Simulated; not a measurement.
# Electrostatic potential of Hf₂CS₂ MXene under blue phosphorene

Hf₂CS₂ MXene under blue phosphorene between vacuum on both sides (PBE-D4, 18 × 18 k-points in the plane). The curve is the electrostatic potential energy of an electron, averaged over planes parallel to the surface; zero is the Fermi level.

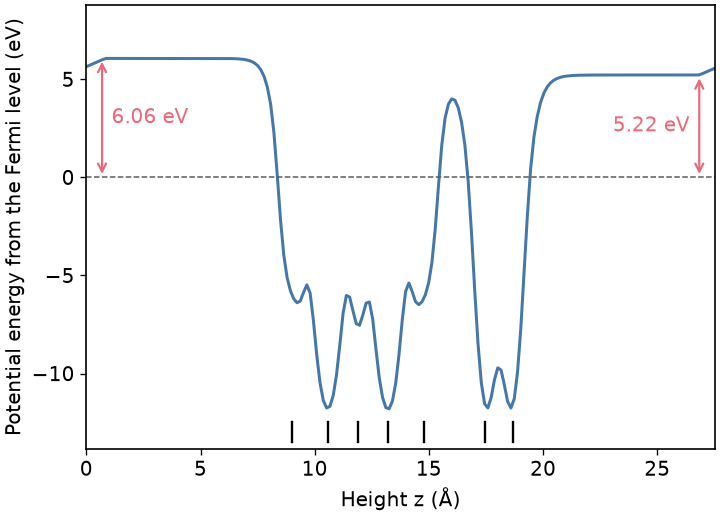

Away from the layers the potential is flat, and its height above the Fermi level is the work function: 5.22 eV on the upper face and 6.06 eV on the lower one. The difference of 0.84 eV is the step that the slab's dipole makes between its two sides. The kink at the cell's edge is the counter-step of the dipole correction. The ticks at the foot mark the seven atomic layers, 9.7 Å from the first to the last. Near the atoms the curve depends on how their cores are smoothed; only its flat parts count here. Both sheets share one cell in the plane, so at least one of them is strained.

Unless a measurement is named, the values are calculated.

Cost of the run (SCF, bands and DOS, PBE-D4, Hf2P2CS2, 7 atoms, k-mesh 18×18×1, cutoff 420 eV): 38 s of wall time on 4 threads of Arm Neoverse V1, shared host.
